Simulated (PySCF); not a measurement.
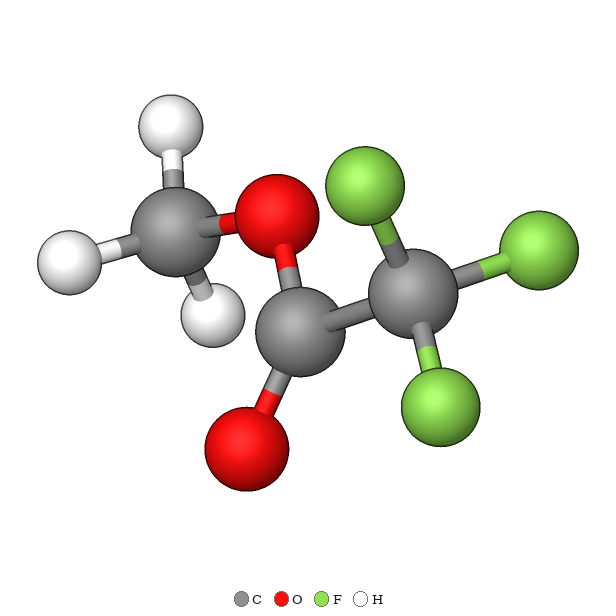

Figure drawn from computed geometries.

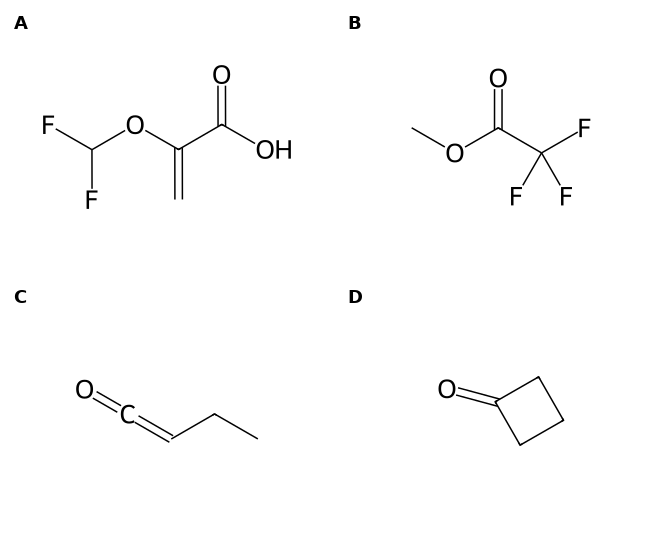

The first picture shows one of the molecules drawn in the second. Which?

B, `COC(=O)C(F)(F)F`.

Run times: 4 timed runs behind this (inputs of 11 to 13 atoms) took 11 to 55 s of wall time each, on one thread (processor not recorded).
